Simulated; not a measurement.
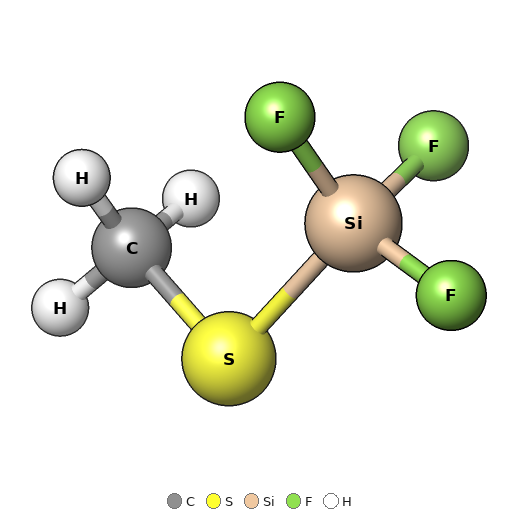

Starting geometry of the run.

Input:

```yaml
crystal:
  periodic: [false, false, false]
  atoms:
    - {symbol: C, position_ang: [-0.095859, -1.217996, 0.908989]}
    - {symbol: S, position_ang: [1.288349, -0.400151, 0.047832]}
    - {symbol: Si, position_ang: [0.208706, 1.123045, -0.868284]}
    - {symbol: F, position_ang: [-0.914785, 0.580411, -1.833556]}
    - {symbol: F, position_ang: [1.194780, 2.015836, -1.706551]}
    - {symbol: F, position_ang: [-0.542286, 2.046595, 0.166870]}
    - {symbol: H, position_ang: [0.343327, -2.056466, 1.447216]}
    - {symbol: H, position_ang: [-0.828999, -1.594908, 0.198124]}
    - {symbol: H, position_ang: [-0.564833, -0.542567, 1.622259]}
basis:
  gaussian: {orbitals: def2-SVP}
hamiltonian: {xc: {name: r2SCAN}, dispersion: d3bjatm}
md: {timestep: 1 fs, n_steps: 50, ensemble: nvt_langevin, temperature: 500, initial_velocities: maxwell_boltzmann, friction: 0.01, seed: 616}
```

Command:

```sh
dft run in.yaml --threads 4 --pin off --events-out ev --progress --plain --max-ram 10444MiB
```

Result (its end):

```
mean field -27936.43971221 eV, -1026.6452234246 hartree, gradient 1.0e-5 eV, S^2 0.000000; 1 other end points of the search recorded, 0 dependent functions left out
the calculation of the forces begins
reference -27936.43972055 eV, -1026.6452237312 hartree; 33, 33 occupied and 74, 74 virtual orbitals, 1177 factors
md step    50: t =    50.00 fs  T =   462.8 K  F+E_penalty+E_count = -27936.49417035 eV  E_kin = 0.538421 eV  (30 SCF iters)
Total energy: -27936.49417869 eV, -1026.6472250310 hartree
Atom 0 at     0.229072    -1.423151     1.021347 Å, force    -0.930547     1.704530     1.877711 eV/Å
Atom 1 at     1.307260    -0.258531     0.173891 Å, force     0.900619     0.405295    -0.241632 eV/Å
Atom 2 at     0.126935     1.146429    -0.839653 Å, force     0.231847    -0.465870    -0.512413 eV/Å
Atom 3 at    -0.941090     0.361893    -1.706251 Å, force    -0.906380    -0.565374    -0.290635 eV/Å
Atom 4 at     0.942514     2.002126    -1.903364 Å, force     0.894634     0.012673    -0.175314 eV/Å
Atom 5 at    -0.646380     2.277238    -0.057543 Å, force    -0.585388     0.467326     1.044373 eV/Å
Atom 6 at     0.758228    -2.331037     1.179386 Å, force     1.223543    -0.811214     0.553459 eV/Å
Atom 7 at    -0.613055    -1.772845     0.485399 Å, force    -1.401117     0.054027    -1.213576 eV/Å
Atom 8 at    -0.144480    -0.957638     1.998595 Å, force     0.572789    -0.801394    -1.041974 eV/Å
Dipole moment:    -0.066494    -0.493642     0.430735 e Å
```

The run converged.

Run time: the run behind this (9 atoms in its input) needed 2.1 min (wall time) on 4 threads of Arm Neoverse V1. The host was shared, and the program was a development build.
